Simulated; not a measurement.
# Dielectric response of MgSe (001) films, part 4 of 5

Aim: the electronic and static ε of rocksalt MgSe (001) from films of several thicknesses in a field.

Plane-wave DFT, PBE, built-in PAW (the session's first sound run).

So far. Step 19 (Response with the atoms held, 16 atoms, units 8): The induced dipole is that of a conductor 19.36 Å thick. Step 20 (Relaxing in the field, 16 atoms, units 8, field 0.05 …): The dipole is 0.0892 e·Å, and the gap on the mesh 1.827 eV.

## Step 21: Field on, atoms free, 16 atoms, units 8, field -0.05 V/Å

The opposite sign, again from the field-free geometry; the difference of the two cancels what relaxes without a field.

input.yaml reads:

```yaml
crystal:
  lattice:
    - [3.86080303, 0.0, 0.0]
    - [0.0, 3.86080303, 0.0]
    - [0.0, 0.0, 37.11]
  atoms:
    - { symbol: Mg, position: [0.5, 0.5, 0.2434836532] }
    - { symbol: Se, position: [0.0, 0.0, 0.2360227429] }
    - { symbol: Mg, position: [0.0, 0.0, 0.3107377304] }
    - { symbol: Se, position: [0.5, 0.5, 0.3145662343] }
    - { symbol: Mg, position: [0.5, 0.5, 0.3891918608] }
    - { symbol: Se, position: [0.0, 0.0, 0.3875678988] }
    - { symbol: Mg, position: [0.0, 0.0, 0.462075009] }
    - { symbol: Se, position: [0.5, 0.5, 0.4630216966] }
    - { symbol: Mg, position: [0.5, 0.5, 0.5379249879] }
    - { symbol: Se, position: [0.0, 0.0, 0.536978309] }
    - { symbol: Mg, position: [0.0, 0.0, 0.610808137] }
    - { symbol: Se, position: [0.5, 0.5, 0.6124321043] }
    - { symbol: Mg, position: [0.5, 0.5, 0.689262266] }
    - { symbol: Se, position: [0.0, 0.0, 0.6854337669] }
    - { symbol: Mg, position: [0.0, 0.0, 0.7565163457] }
    - { symbol: Se, position: [0.5, 0.5, 0.7639772573] }
kpoints:
  mp_grid: { grid: [8, 8, 1] }
hamiltonian:
  xc: pbe
scf:
  occupations: { method: fixed }
  convergence: { dr2_threshold: 1.0e-10 }
efield:
  axis: 3
  dipole_correction: true
  ramp_position: 0.97
  ramp_width: 0.06
  amplitude: -0.05
relax:
  f_tol: 0.0006
  max_steps: 70
output:
  write_potential: true
  write_density: true
  volumetric_format: npy
```

Started as:

```
$ dft run input.yaml --threads 4 --pin off --max-ram 8192MiB --backend cpu --events-out ev --progress --plain --runs-dir out
```

Numbers of over 12 decimals in the logs are rounded to 6 here.

Output:

```text
[...]
Crystal: 16 atoms, lattice volume = 553.154 Å³
Basis set: ecut = 420 eV, 10901 PW (Γ), exchange–correlation on 54×54×500 points (8 copies of the dense FFT grid, shifted against one another)
Bands: 125, of which v1, the nominal top of the filled ones, is band 104 counted from 1 (103 counted from 0)
Symmetry: 8 space group operations
k-points: 15 of 64
[...]
- { symbol: Mg, position: [0.500000, 0.500000, 0.537896] }
    - { symbol: Se, position: [0, 0.0, 0.537032] }
    - { symbol: Mg, position: [0, 0.0, 0.610801] }
    - { symbol: Se, position: [0.500000, 0.500000, 0.612521] }
    - { symbol: Mg, position: [0.500000, 0.500000, 0.689276] }
    - { symbol: Se, position: [0, 0.0, 0.685518] }
    - { symbol: Mg, position: [0, 0.0, 0.756543] }
    - { symbol: Se, position: [0.500000, 0.500000, 0.764113] }
[key lines of the parts left out:]
SCF converged after 6 iterations
Free energy (F): -59162.342430 eV
Fermi energy:    2.333291 eV
Dipole field:    D = -0.029168 V/Å  (p = -0.089164 e·Å, saw-weighted, corrected)
```

It took 2.3 min on 4 threads of Arm Neoverse V1, shared host; peak memory 1.8 GiB.

The relaxation took 4 steps and lowered the energy by 2.4e-4 eV; the largest force on the free atoms ends at 2.1e-4 eV/Å.

The dipole is -0.0892 e·Å, and the gap on the mesh 1.827 eV.

## Step 22: Response with the atoms relaxed, 16 atoms, units 8

This step: plane-wave DFT, PBE, built-in PAW; response to a field along the normal, atoms relaxed.

Local field over the applied field, running mean. From the potentials at -0.05 and 0.05 V/Å; running mean over 2.73 Å, taken twice. Local field over applied field against z:

| z (Å) | local field over applied field |
| --- | --- |
| 4 | 0.994 |
| 6 | 0.835 |
| 8 | 0.350 |
| 10 | 0.0284 |
| 12 | 0.0358 |
| 14 | 0.0770 |
| 16 | 0.0374 |
| 18 | 0.0515 |
| 20 | 0.0390 |
| 22 | 0.0440 |
| 24 | 0.0590 |
| 26 | -0.0146 |
| 28 | 0.112 |
| 30 | 0.575 |
| 32 | 0.946 |

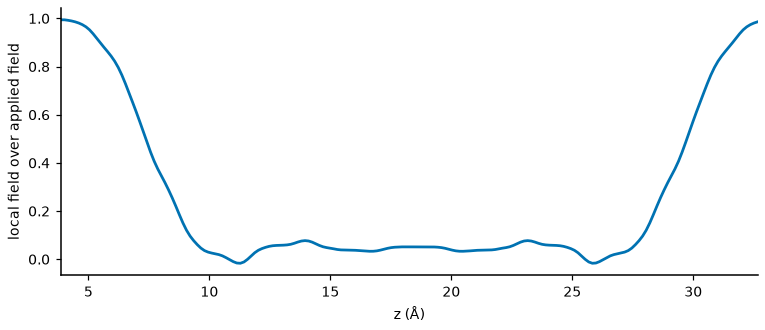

Local field over applied field, plotted against z.

The induced dipole is that of a conductor 21.65 Å thick.

## Step 23: Electronic ε from the series

This step: plane-wave DFT, PBE, built-in PAW; permittivity from the thickness series, atoms held.

Each added layer adds t(1 − 1/ε) to the dipole term, so the slope against thickness gives ε without a choice of where the film ends.

Numbers from this step:

- slope: 0.8450
- intercept of the fit: 2.801 Å
- ε of the interior: 6.452

Table of equivalent conductor thickness by distance between the outer atoms:

| distance between the outer atoms (Å) | equivalent conductor thickness (Å) |
| --- | --- |
| 5.69 | 7.62 |
| 11.28 | 12.3 |
| 19.59 | 19.4 |

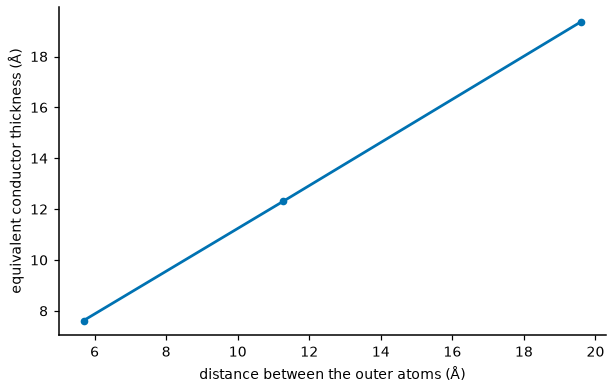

Equivalent conductor thickness, plotted against distance between the outer atoms.

By hand, from the thinnest and the thickest film: slope = (19.364 − 7.623) / (19.592 − 5.694) = 0.845, so ε = 1/(1 − 0.845) = 6.44.

## Step 24: Static ε from the series

This step: plane-wave DFT, PBE, built-in PAW; permittivity from the thickness series, atoms relaxed.

The same fit for the relaxed films. The nearer its slope lies to 1, the more ε hangs on small errors.

This step gave:

```yaml
slope: 0.9405
intercept_of_the_fit: 3.200 Å
eps_of_the_interior: 16.80
```

The equivalent conductor thickness by distance between the outer atoms:

| distance between the outer atoms (Å) | equivalent conductor thickness (Å) |
| --- | --- |
| 5.70 | 8.58 |
| 11.28 | 13.8 |
| 19.60 | 21.6 |

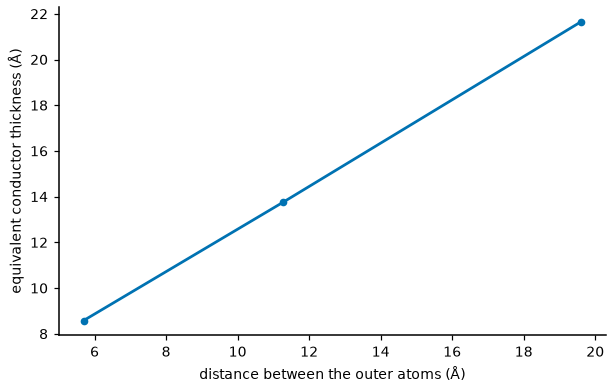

Equivalent conductor thickness, plotted against distance between the outer atoms.

By hand, from the thinnest and the thickest film: slope = (21.649 − 8.582) / (19.598 − 5.695) = 0.940, so ε = 1/(1 − 0.940) = 16.6. One nm of such a film has the capacitance of 3.9/16.6 = 0.23 nm of SiO₂ (its equivalent oxide thickness).

## Step 25: The bulk crystal

This step: plane-wave DFT, PBE, built-in PAW.

System of this step: rocksalt MgSe. The structure is cubic, space group Fm-3m (No. 225). Conventional cell: a = 5.460 Å, b = 5.460 Å, c = 5.460 Å, α = 90.00°, β = 90.00°, γ = 90.00°. Nearest to Mg lie 6 Se at 2.73 Å. Se has 6 Mg at 2.73 Å nearest. Farther neighbours and most contacts between anions are not listed.

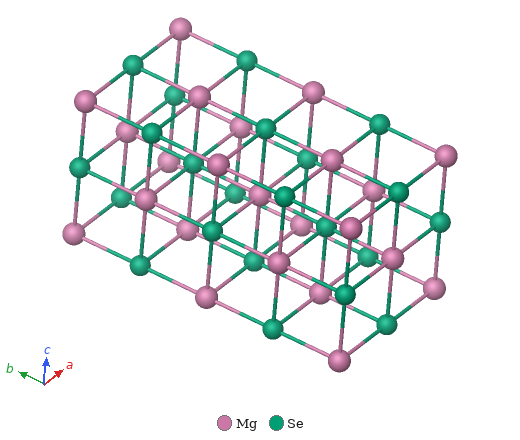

The cell of this step (magnesium pink, selenium teal). 1×2×1 conventional cells are drawn. Some periodic images of atoms are drawn too.

Band edges are better read in the bulk than in a thin slab, where confinement and surface states shift them. The bulk run gives them against its mean potential.

input.yaml reads:

```yaml
crystal:
  lattice:
    - [0.0, 2.73, 2.73]
    - [2.73, 0.0, 2.73]
    - [2.73, 2.73, 0.0]
  atoms:
    - { symbol: Mg, position: [0.0, 0.0, 0.0] }
    - { symbol: Se, position: [0.5, 0.5, 0.5] }
kpoints:
  mp_grid: { grid: [10, 10, 10] }
  band_path: { path: [VBM, CBM], npoints: 1 }
hamiltonian:
  xc: pbe
scf:
  occupations: { method: fixed }
  convergence: { dr2_threshold: 1.0e-09 }
output:
  eigenvalues: true
checkpoint:
  write: bulk.run
  compress: false
  write_wavefunctions: false
```

Output:

```text
[...]
Crystal: 2 atoms, lattice volume = 40.693 Å³
Basis set: ecut = 420 eV, 821 PW (Γ)
Bands: 17, of which v1, the nominal top of the filled ones, is band 13 counted from 1 (12 counted from 0)
Symmetry: 48 space group operations
[...]
k-points: 47 of 1000
[...]
SCF iter   1: F=—  HF=-7395.358866 eV  |F-HF|=—  |Δ(HF+E_count)|=         —  Δρ=7.96e-4  dr2=3.26e-4  ethr=1.77e-3  ⟨swp⟩=4.8  Hψ=3399  notcnv=0  defer=70
[...]
SCF iter   7: F=-7395.358186 eV  HF=-7395.358186 eV  |F-HF|=1.78e-10  |Δ(HF+E_count)|=  1.62e-10  Δρ=5.44e-7  dr2=1.82e-10  ethr=3.85e-12  ⟨swp⟩=3.9  Hψ=2322  notcnv=0
SCF 1 converged in 7 iterations: F = -7395.358186 eV  dr2 = 1.82e-10
[...]
SCF converged after 7 iterations
Free energy (F): -7395.358186 eV
[...]
Internal energy: -7395.358186 eV  (E = F + TS)
E sigma→0 (E₀):  -7395.358186 eV
Fermi energy:    7.700922 eV
[...]
--- Band table (eV; the first three rows and the last of 47) ---
  k-point 0: bands = [... 9 lower, -5.2175, 7.7009, 7.7009, 7.7009, 10.2753, 15.1273, 15.1273, 15.1273]
  k-point 1: bands = [... 9 lower, -5.1321, 6.8391, 7.6350, 7.6350, 10.9930, 14.8630, 15.3024, 15.3024]
  k-point 2: bands = [... 9 lower, -4.8928, 5.3985, 7.4753, 7.4753, 11.7411, 15.0015, 15.1297, 15.1297]
  k-point 46: bands = [... 9 lower, -3.7599, 4.0870, 4.7847, 5.2271, 11.8093, 14.1795, 15.2074, 16.4192]
```

Wall time 1.9 s (4 threads); peak memory 0.3 GiB.

This step gave:

```
gap on the k-mesh                  : 1.817 eV
gap along the path                 : 1.817 eV
smallest direct gap along the path : 2.574 eV
gap, the smaller of path and mesh  : 1.817 eV
```

The gap is 1.82 eV.

## Step 26: Band edges against the vacuum, levels PBE

This step: plane-wave DFT, PBE, built-in PAW; band edges against the vacuum, bulk levels by PBE.

System of this step: MgSe (001), 8 units. The cell holds 16 atoms: 8 Mg and 8 Se. Cell: a = 3.861 Å, b = 3.861 Å, c = 37.110 Å, α = 90.0°, β = 90.0°, γ = 90.0°. It derives from MgSe (rocksalt MgSe). Vacuum lies along c.

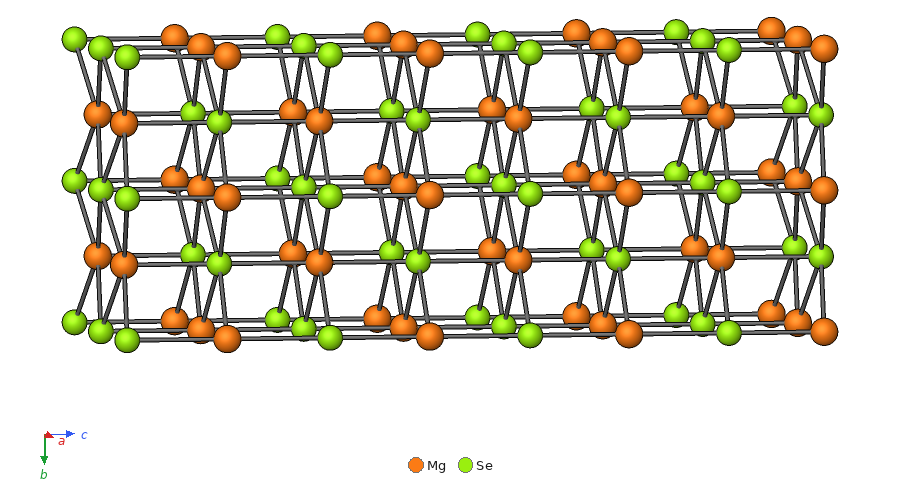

The cell of this step (magnesium orange, selenium green). 2×2×1 cells are drawn. Some periodic images of atoms are drawn too.

The averaged potential in the middle of the thickest slab ties the bulk's levels to the vacuum level.

align.yaml reads:

```yaml
surface:
  bulk: { run: bulk.run }
  slab: { run: rel8.run, axis: 3 }
  face: plus
  period: 2.73
```

Started as:

```
$ dft align-bands align.yaml -- --threads 4 --pin off
```

Output:

```text
plus face
ionisation energy 5.038 eV
electron affinity 3.222 eV
  bulk: levels by pbe on the potential of pbe; from 17.19 to 19.92 Å its average varies by 0.2903 eV and climbs by +0.0000; the bulk's density to 1.82 % (its layers are strained against the bulk's: take a thicker slab or side, or run the bulk at their strain); the bulk's run parts from the cell's at basis.xc_grid
  vacuum: slopes by 0.0000 eV/Å; line-up 7.8476 eV
  the slab's own level stands -0.244 eV from the bulk's
  of the slab's run: its band edges are its mesh's, and a band can turn off it. A run with kpoints.band_path: { path: [VBM, CBM], npoints: 1 } finds the zone's; the potential's macroscopic average varies by 0.2903 eV from 17.190 to 19.920 Å, more than 0.03 eV: the crystal is too thin there to have an interior, or the window reaches out of it, or the period is not the layers'
```

It took 0.07 s on 4 threads.

Numbers from this step:

- ionisation energy: 5.038 eV
- electron affinity: 3.222 eV
- slab level shift: -0.2439 eV

Check by hand: ionisation energy less affinity, 5.04 − (3.22) = 1.82 eV, is the bulk gap at this level.

The program warns that the averaged potential varies by 0.29 eV in the slab's middle, which these edges carry as an error.

## Step 27: The bulk with HSE06

This step: plane-wave DFT, HSE06, built-in PAW.

System of this step: rocksalt MgSe. The structure is cubic, space group Fm-3m (No. 225). The conventional cell has a = 5.460 Å, b = 5.460 Å, c = 5.460 Å, α = 90.00°, β = 90.00°, γ = 90.00°. Mg has 6 Se at 2.73 Å nearest. Se has 6 Mg at 2.73 Å nearest. Farther neighbours and most contacts between anions are not listed.

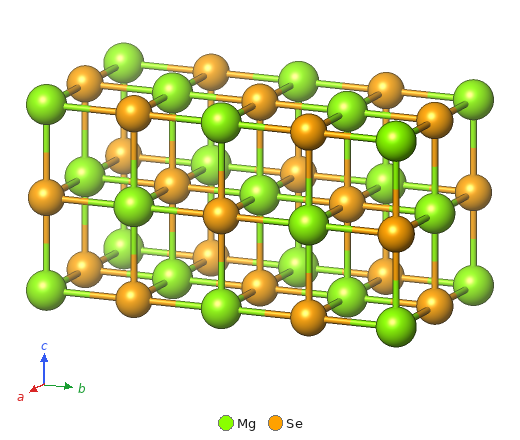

The cell of this step (magnesium green, selenium orange). 1×2×1 conventional cells are drawn. Some periodic images of atoms are drawn too.

A hybrid functional removes part of the gap error, and is affordable in the small bulk cell.

input.yaml, the sections that differ from step 25:

```yaml
kpoints:
  mp_grid: { grid: [6, 6, 6] }
hamiltonian:
  xc: hse06
scf:
  occupations: { method: fixed }
  convergence: { dr2_threshold: 1.0e-08 }
checkpoint:
  write: bulk-hse.run
  compress: false
  write_wavefunctions: false
# crystal, output: as in step 25
```

Started as:

```
$ dft run input.yaml --threads 4 --pin off --max-ram 8192MiB --backend cpu --events-out ev --progress --plain --runs-dir out
```

Output:

```text
[...]
davidson cushion auto → on  (no smearing: the cushion is to keep the highest requested band from converging to the state above it; pin scf.eigensolver.cushion to override)
Crystal: 2 atoms, lattice volume = 40.693 Å³
Basis set: ecut = 420 eV, 821 PW (Γ)
Bands: 17, of which v1, the nominal top of the filled ones, is band 13 counted from 1 (12 counted from 0)
Symmetry: 48 space group operations
[...]
k-points: 16 of 216
[...]
SCF iter   1: F=—  HF=-7395.352148 eV  |F-HF|=—  |Δ(HF+E_count)|=         —  Δρ=9.52e-4  dr2=6.50e-4  ethr=1.77e-3  ⟨swp⟩=8.6  Hψ=1224  notcnv=0
[...]
SCF iter   2: F=-7395.352073 eV  HF=-7395.352064 eV  |F-HF|=8.96e-6  |Δ(HF+E_count)|=   8.43e-5  Δρ=3.09e-4  dr2=2.14e-5  ethr=8.24e-8  ⟨swp⟩=2.1  Hψ=1588  notcnv=0
SCF 1 stopped early in 2 iterations: F = -7395.352073 eV  dr2 = 2.14e-5
[...]
Exchange kernel: α = 0.2500, screened, ω = 0.2079 Å⁻¹, Wigner–Seitz truncation, v(0) = 1046.4395 eV·Å³, q-mesh 6×6×6, nearest image of the exchange supercell L = 23.16 Å, pair-density grid 15×15×15, without the augmentation charges, whose exchange is taken in its separable form by FFT convolution over the k-point mesh (sized by the pseudopotential files, 24×24×24 at the most), smooth part of the exact exchange by density-matrix convolution
Frozen-core exchange: fock
SCF iter   1: F=—  HF=-7397.367231 eV  |F-HF|=—  |Δ(HF+E_count)|=         —  Δρ=3.84e-3  dr2=3.88e-3  ethr=8.23e-7  ⟨swp⟩=6.4  Hψ=1250  notcnv=0
[...]
SCF iter   5: F=-7397.364518 eV  HF=-7397.364518 eV  |F-HF|=2.56e-8  |Δ(HF+E_count)|=   2.21e-5  Δρ=5.59e-5  dr2=3.77e-6  ethr=1.67e-7  ⟨swp⟩=3.0  Hψ=829  notcnv=0
SCF 2 stopped early in 5 iterations: F = -7397.364518 eV  dr2 = 3.77e-6
hybrid outer 1: dexx = +4.052e-3 eV, tail = 6.08e-5 eV
[...]
Frozen-core exchange: fock
SCF iter   1: F=—  HF=-7397.364618 eV  |F-HF|=—  |Δ(HF+E_count)|=         —  Δρ=4.56e-5  dr2=6.87e-7  ethr=1.17e-6  ⟨swp⟩=2.4  Hψ=615  notcnv=0
[...]
SCF iter   4: F=-7397.364619 eV  HF=-7397.364619 eV  |F-HF|=1.78e-10  |Δ(HF+E_count)|=   1.83e-9  Δρ=1.42e-6  dr2=3.10e-9  ethr=1.00e-12  ⟨swp⟩=3.1  Hψ=1319  notcnv=0
SCF 3 converged in 4 iterations: F = -7397.364619 eV  dr2 = 3.10e-9
hybrid outer 2: dexx = +6.652e-7 eV, tail = 2.42e-8 eV, Δε = 4.01e-3 eV (about 1.57e-4 eV left of the loop's levels)
hybrid SCF converged: 2 outer / 9 inner (+2 warm-up), last move |dexx| = 6.65e-7 eV, tail = 2.42e-8 eV
[...]
Free energy (F): -7397.364619 eV
Frozen-core exchange: fock
[...]
Internal energy: -7397.364619 eV  (E = F + TS)
E sigma→0 (E₀):  -7397.364619 eV
Fermi energy:    7.125291 eV
[...]
--- Band table (eV; the first three rows and the last of 16) ---
  k-point 0: bands = [... 9 lower, -7.0055, 7.1253, 7.1253, 7.1253, 10.7012, 15.5521, 15.5521, 15.5521]
  k-point 1: bands = [... 9 lower, -6.7476, 5.2209, 6.9439, 6.9439, 11.9974, 15.2873, 15.7721, 15.7721]
  k-point 2: bands = [... 9 lower, -6.1341, 2.8012, 6.6299, 6.6299, 12.0660, 14.7159, 14.7159, 17.0038]
  k-point 15: bands = [... 9 lower, -5.3641, 2.9687, 4.2331, 4.5921, 11.6363, 13.8572, 16.5130, 17.7777]
```

It took 6.1 s on 4 threads; peak memory 1.3 GiB; 20 s of CPU time.

This step gave:

```yaml
gap_on_the_k_mesh: 2.669 eV
```

The gap is 2.67 eV.

## Step 28: Band edges against the vacuum, levels HSE06

This step: plane-wave DFT, PBE, built-in PAW; band edges against the vacuum, bulk levels by HSE06.

System of this step: MgSe (001), 8 units. The cell holds 16 atoms: 8 Mg and 8 Se. Its edges and angles: a = 3.861 Å, b = 3.861 Å, c = 37.110 Å, α = 90.0°, β = 90.0°, γ = 90.0°. It derives from MgSe (rocksalt MgSe). Vacuum lies along c.

The same line-up with the hybrid's levels.

align.yaml reads:

```yaml
surface:
  bulk: { run: bulk.run, levels_from: { run: bulk-hse.run } }
  slab: { run: rel8.run, axis: 3 }
  face: plus
  period: 2.73
```

Started as:

```
$ dft align-bands align.yaml -- --threads 4 --pin off
```

Output:

```text
plus face
ionisation energy 5.614 eV
electron affinity 2.945 eV
  bulk: levels by hse06 on the potential of pbe; from 17.19 to 19.92 Å its average varies by 0.2903 eV and climbs by +0.0000; the bulk's density to 1.82 % (its layers are strained against the bulk's: take a thicker slab or side, or run the bulk at their strain); the bulk's run parts from the cell's at basis.xc_grid, basis.xc_grid of the levels' run
  vacuum: slopes by 0.0000 eV/Å; line-up 7.8476 eV
  of the bulk's run: of the levels' run: its band edges are its mesh's, and a band can turn off it. A run with kpoints.band_path: { path: [VBM, CBM], npoints: 1 } finds the zone's; its band edges are of a coarser mesh than the slab's or the interface's, whose density can shift them: a run under levels_from is taken as it is
[...]
```

Wall time 0.09 s (4 threads).

Numbers from this step:

```
ionisation energy : 5.614 eV
electron affinity : 2.945 eV
```

Check by hand: ionisation energy less affinity, 5.61 − (2.94) = 2.67 eV, is the bulk gap at this level.

The program warns that the averaged potential varies by 0.29 eV in the slab's middle, which these edges carry as an error.

(Continued in part 5 of 5.)

[Logs are printed without paths, hosts, clocks, repeated set-up lines and the standing remarks that a program may print on its own settings, such as how far it seeks lower states.]

[Hosts, paths, dates, database ids (printed as entryN), source tags and the programs' standing remarks are cut or masked in the printed files.]

[Maps of the electrostatic potential energy from the program leave out the sawtooth potential of an applied field or a dipole correction, so their vacuum need not be flat; planar profiles and work functions include it.]
